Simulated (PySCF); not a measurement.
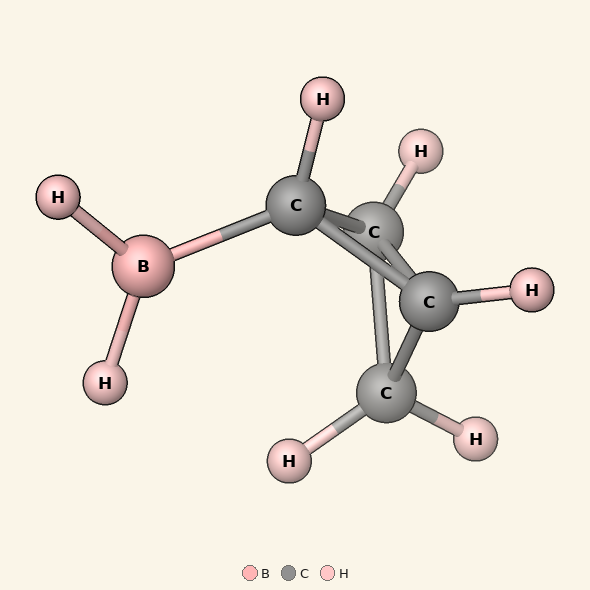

Orthographic view. Distant atoms are faded towards the background colour. The geometry was computed by an optimisation with PBE0-D3(BJ)/def2-SVP. No frequency run is at hand to confirm it as a minimum.

Give the standard InChI.

InChI=1S/C4H7B/c5-4-2-1-3(2)4/h2-4H,1,5H2/t2-,3+,4-

Time and hardware: the PBE0-D3(BJ)/def2-SVP geometry optimisation behind this (12 atoms in its input) took 27 s (wall time) on one thread (processor not recorded).
